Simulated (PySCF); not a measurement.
## C5H12GeOS: NMR shielding calculation

The run: NMR shielding calculation of C5H12GeOS. Method and program: GIAO HCTH407/pcSseg-1 NMR shielding, non-relativistic, IEF-PCM dimethylsulfoxide (PySCF 2.14.0).

The geometry comes from this level: GFN1-xTB. Figures and captions count atoms from 1; the log counts them from 0 in places.

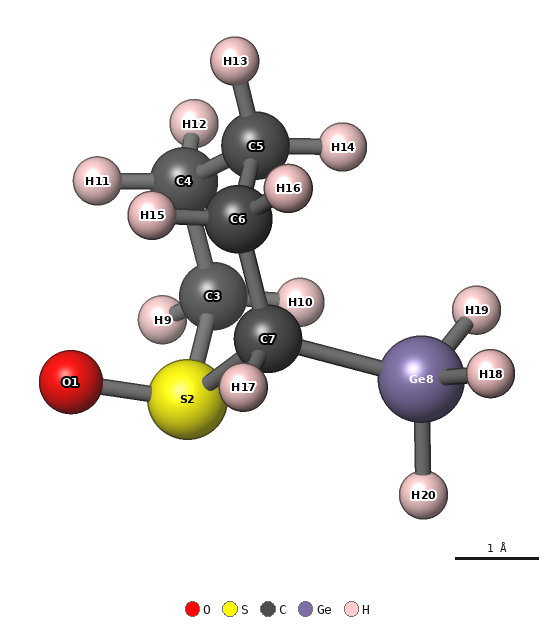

*The structure as given in the input (ball-and-stick view, seen at a tilt; atoms are numbered from 1 in the order of the input). Sticks mark near contacts.*

## Summary

| quantity | value |
| --- | --- |
| outcome | converged |
| total energy | −2749.034624 hartree |
| HOMO | −5.44 eV |
| LUMO | −0.20 eV |
| dipole moment | 4.52 D |
| isotropic shielding, O | 277.4 ppm |
| isotropic shielding, S | 206.0 ppm |
| isotropic shielding, C | 133.5 to 162.3 ppm |
| isotropic shielding, Ge | 1529.7 ppm |
| isotropic shielding, H | 27.9 to 29.9 ppm |
| hardware | 1 CPU thread, shared host |
| wall time | 29 s |
| peak memory | 1.1 GiB |

Spin–orbit coupling is left out, which matters for the heavy atoms.

## The input
```
{"job": {"xc": "HCTH407", "basis": "pcSseg-1", "solvent": "dimethylsulfoxide", "kind": "nmr", "pop": false}, "charge": 0, "multiplicity": 1}
O     -1.158357    -0.895401     2.249215
S     -0.353888    -1.404159     1.110074
C     -1.358811    -1.022847    -0.355279
C     -1.738713     0.447503    -0.412652
C     -0.512338     1.346691    -0.558233
C      0.413095     1.234302     0.649366
C      0.955932    -0.173770     0.852618
Ge     2.154289    -0.965747    -0.492184
H     -2.246427    -1.649156    -0.268799
H     -0.787766    -1.331531    -1.237954
H     -2.276802     0.706663     0.504516
H     -2.412042     0.607116    -1.260664
H     -0.840040     2.385167    -0.657624
H      0.032832     1.078927    -1.476490
H     -0.133531     1.529362     1.550538
H      1.255611     1.929248     0.526733
H      1.502875    -0.191999     1.807902
H      3.513273    -0.348335    -0.430717
H      1.684003    -0.850037    -1.905666
H      2.301658    -2.421319    -0.197736
```

The first line tells a small driver script what to run in PySCF; the rest is the geometry in Å.

Command:
```bash
OMP_NUM_THREADS=1 python <driver script> task.json out
```

## What the program printed
```
coarse grid: 74480 points
cycle   1  E = -2748.7850759052  dE =  3.444e-01  |g| = 1.262e+00  |ddm| = 4.303e+00
cycle   2  E = -2747.2006468423  dE =  1.584e+00  |g| = 2.814e+00  |ddm| = 6.303e+00
cycle   3  E = -2748.9342270362  dE = -1.734e+00  |g| = 6.825e-01  |ddm| = 6.111e+00
cycle   4  E = -2749.0230789774  dE = -8.885e-02  |g| = 2.246e-01  |ddm| = 8.837e-01
cycle   5  E = -2749.0326117399  dE = -9.533e-03  |g| = 9.400e-02  |ddm| = 3.121e-01
cycle   6  E = -2749.0346144118  dE = -2.003e-03  |g| = 2.733e-02  |ddm| = 1.159e-01
cycle   7  E = -2749.0347658654  dE = -1.515e-04  |g| = 8.001e-03  |ddm| = 3.437e-02
cycle   8  E = -2749.0347805244  dE = -1.466e-05  |g| = 2.705e-03  |ddm| = 1.011e-02
cycle   9  E = -2749.0347818980  dE = -1.374e-06  |g| = 4.735e-04  |ddm| = 2.477e-03
final grid: 156496 points
cycle  10  E = -2749.0346231348  dE = -5.808e-07  |g| = 1.334e-03  |ddm| = 6.989e-03
cycle  11  E = -2749.0346211184  dE =  2.016e-06  |g| = 3.350e-03  |ddm| = 5.343e-03
cycle  12  E = -2749.0346235296  dE = -2.411e-06  |g| = 2.676e-04  |ddm| = 3.911e-03
cycle  13  E = -2749.0346235438  dE = -1.414e-08  |g| = 6.777e-05  |ddm| = 2.963e-04
cycle  14  E = -2749.0346235448  dE = -1.013e-09  |g| = 1.065e-05  |ddm| = 7.800e-05
cycle  15  E = -2749.0346235448  dE = -2.092e-11  |g| = 6.687e-06  |ddm| = 1.480e-05
```

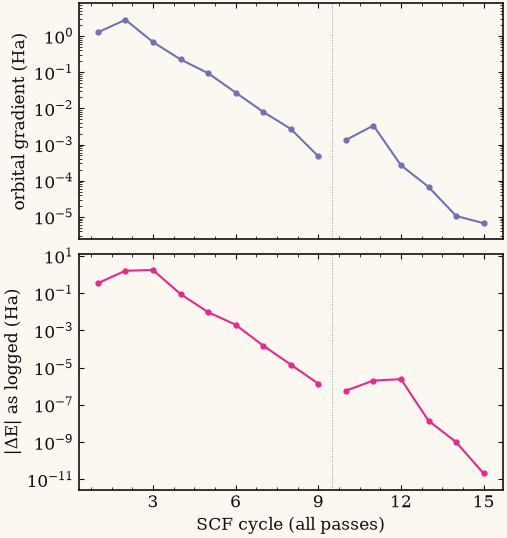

*Convergence of the self-consistent field: orbital gradient and size of the energy change against the SCF cycle. The dotted line marks the change from a coarse to the final integration grid.*

The first 9 cycles use a coarse grid, the final grid takes over at cycle 10, and the field converges after 15 cycles in all.

```
converged SCF energy = -2749.0346235448

GIAO shielding tensors (ppm)
atom      isotropic    diamagn.    paramagn.     s11        s22        s33       span
  0 O      277.413     401.713    -124.300     99.501    268.439    464.300    364.799
  1 S      205.964    1054.489    -848.525     33.855    112.199    471.839    437.984
  2 C      134.219     253.990    -119.771    115.584    131.402    155.672     40.087
  3 C      162.350     248.115     -85.765    149.053    155.966    182.030     32.977
  4 C      155.970     247.459     -91.489    150.336    157.423    160.152      9.817
  5 C      160.497     246.188     -85.692    148.532    155.358    177.599     29.067
  6 C      133.508     255.460    -121.952    111.301    133.039    156.184     44.883
  7 Ge    1529.668    2757.227   -1227.558   1464.068   1482.589   1642.349    178.281
  8 H       28.882      29.812      -0.930     24.773     27.071     34.801     10.028
  9 H       28.740      31.773      -3.033     25.427     28.704     32.089      6.662
 10 H       28.962      30.924      -1.962     25.264     27.858     33.764      8.500
 11 H       29.773      29.058       0.715     24.508     27.389     37.422     12.914
 12 H       29.899      29.457       0.442     25.089     27.696     36.912     11.824
 13 H       29.616      31.544      -1.928     25.816     29.487     33.544      7.728
 14 H       28.644      31.025      -2.381     25.120     26.877     33.936      8.816
 15 H       29.480      30.200      -0.720     24.303     27.987     36.150     11.847
 16 H       28.635      31.473      -2.838     24.574     27.950     33.381      8.807
 17 H       28.136      29.045      -0.909     21.517     22.497     40.394     18.876
 18 H       27.925      29.514      -1.589     20.875     24.743     38.158     17.283
 19 H       28.372      29.148      -0.776     21.441     24.054     39.621     18.180
```

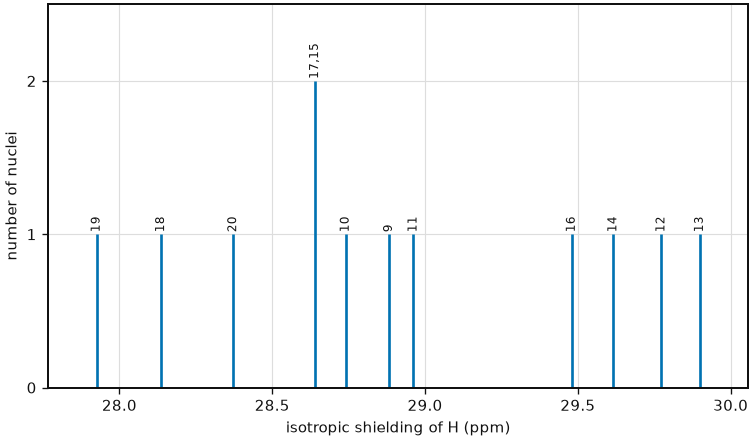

*Isotropic shieldings of the hydrogen nuclei in this fixed geometry, labelled by atom number; shielding grows to the right, so chemical shift grows to the left.*

The least shielded is H19 (27.9 ppm), the most shielded H13 (29.9 ppm).

Hardware: one thread of Intel Xeon 6985P-C. The machine was shared with other jobs.
